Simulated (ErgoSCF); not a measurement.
# One shape, several levels: [AlH4]− (SMILES [H][Al-]([H])([H])[H])

Aim: a comparison of 6 runs (HF/3-21G, HF/def2-SVP, SVWN5/STO-3G, B3LYP/6-31G*, PBE0/6-31G**, PBE0/def2-SVP) of [AlH4]−. 

The results are computed with ErgoSCF 3.8.

6 further runs of the same task are left out: 1 that didn't finish, 5 set aside as unsound or not needed.

### 1 The structure to begin with

[AlH4]− has 5 atoms, charge -1, and is taken as a singlet. SMILES: `[H][Al-]([H])([H])[H]`. The shape comes from GFN2-xTB, which is rough for such elements, and wasn't checked as a minimum.

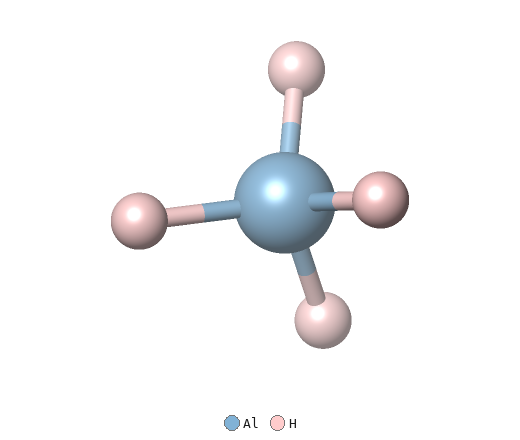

Viewed from a chosen angle; aluminium light blue, hydrogen pink.

### 2 The energy at HF/3-21G (run 1)

File input.ego:

```
set_nthreads(1)
molecule_inline
Al  -0.00274010  -0.00204090  -0.00001890
H    0.02430188  -0.03650951   3.07471669
H    2.89135656   0.02456644  -1.04479178
H   -1.46247795   2.52112142  -0.98292215
H   -1.45044039  -2.50713744  -1.04700276
EOF
tmpdir = "."
scf.max_number_of_iterations = 120
scf.use_diagonalization = 1
scf.output_mulliken_pop = 1
charge = -1
basis = "3-21G"
run "HF"
```

The basis set 3-21G is read from a file made from the Basis Set Exchange's data (not shown).

Started as:

```
ergo input.ego
```

Output:

```text
[...]
INSC SCF_general constructor, number of basis functions: 21
[...]
INSC Energy   1 =       -145.59568954150
[...]
INDE E_LUMO =          0.35877861075
[...]
INSC Energy   9 =       -242.87629370948  ( diff     -0.000000000045702 )
[...]
RESC CONVERGED after   9 iterations.
RESC FINAL ENERGY:       -242.87629370948
[...]
INSC SCF: dipole_moment_x [atomic units] =      -0.00387389
INSC SCF: dipole_moment_y [atomic units] =      -0.00274900
INSC SCF: dipole_moment_z [atomic units] =       0.00025725
[...]
```

Run time: 0.52 s. Hardware: 1 thread of Arm Neoverse V2, shared host; peak memory 0.26 GiB.

### 3 The energy at HF/def2-SVP (run 2)

File input.xyz:

```xyz
5
AlH4
Al    -0.001450    -0.001080    -0.000010
H      0.012860    -0.019320     1.627070
H      1.530040     0.013000    -0.552880
H     -0.773910     1.334120    -0.520140
H     -0.767540    -1.326720    -0.554050
```

File job.ego:

```
set_nthreads(1)
molecule "input.xyz"
scf.max_number_of_iterations = 120
scf.use_diagonalization = 1
scf.output_mulliken_pop = 1
tmpdir = "."
basis = "def2-SVP"
charge = -1
run "HF"
```

The basis set def2-SVP is read from a file made from the Basis Set Exchange's data (not shown).

Started as:

```
ergo < job.ego
```

Output:

```text
[...]
INSC SCF_general constructor, number of basis functions: 38
[...]
INSC Energy   1 =        -90.49380670537
[...]
INDE E_LUMO =          0.35439140328
[...]
INSC Energy  11 =       -244.15761754137  ( diff     -0.000000000000341 )
[...]
RESC CONVERGED after  11 iterations.
RESC FINAL ENERGY:       -244.15761754137
[...]
INSC SCF: dipole_moment_x [atomic units] =      -0.00382443
INSC SCF: dipole_moment_y [atomic units] =      -0.00264171
INSC SCF: dipole_moment_z [atomic units] =       0.00040176
[...]
```

Run time: 1.6 s. Hardware: 1 thread of Arm Neoverse V2, shared host; peak memory 0.26 GiB.

Runs 3 to 5 aren't shown in full; the table further down has their settings and results.

### 4 A single-point energy at PBE0/def2-SVP (run 6)

File ergo.in:

```
# AlH4
set_nthreads(1)
molecule_inline
Al    -0.00274010    -0.00204090    -0.00001890
H      0.02430188    -0.03650951     3.07471669
H      2.89135656     0.02456644    -1.04479178
H     -1.46247795     2.52112142    -0.98292215
H     -1.45044039    -2.50713744    -1.04700276
EOF
scf.max_number_of_iterations = 120
scf.use_diagonalization = 1
tmpdir = "."
scf.output_mulliken_pop = 1
XC.radint = 1e-11
charge = -1
XC.angint = 41
XC.sparse_mode = 0
basis = "def2-SVP"
run "PBE0"
```

The basis set def2-SVP is read from a file made from the Basis Set Exchange's data (not shown).

Started as:

```
ergo ergo.in
```

Output:

```text
[...]
INDF Weighted mixed functional:
[...]
INSC Energy   1 =        -94.08383264173
[...]
INDE E_LUMO =          0.25582146191
[...]
INSC Energy  11 =       -244.63601963806  ( diff     -0.000000000001592 )
[...]
RESC CONVERGED after  11 iterations.
RESC FINAL ENERGY:       -244.63601963806
[...]
INSC SCF: dipole_moment_x [atomic units] =      -0.00274929
INSC SCF: dipole_moment_y [atomic units] =      -0.00183529
INSC SCF: dipole_moment_z [atomic units] =       0.00041966
[...]
```

It took 2.6 s on 1 thread of Arm Neoverse V2, shared host; peak memory 0.26 GiB.

### 5 The series

```
run                               level  integration grid  radint  energy (Eh)  wall time
  1                            HF/3-21G                 –       –  -242.876294     0.52 s
  2                         HF/def2-SVP                 –       –  -244.157618      1.6 s
  3                        SVWN5/STO-3G             Turbo   1e-11  -240.591345     0.72 s
  4  B3LYP/6-31G* (spherical functions)             Turbo   1e-11  -244.849307      1.8 s
  5  PBE0/6-31G** (spherical functions)             Turbo   1e-11  -244.695620      2.7 s
  6                       PBE0/def2-SVP             Turbo   1e-11  -244.636020      2.6 s
```

### 6 Outcome

| quantity | value |
| --- | --- |
| run 6: total energy | -244.63602 Eh |

In words: Totals of different functionals can't be ranked against each other. In run 3 the basis is minimal, so the values are rough. All runs together took 10 s, the longest 2.7 s.
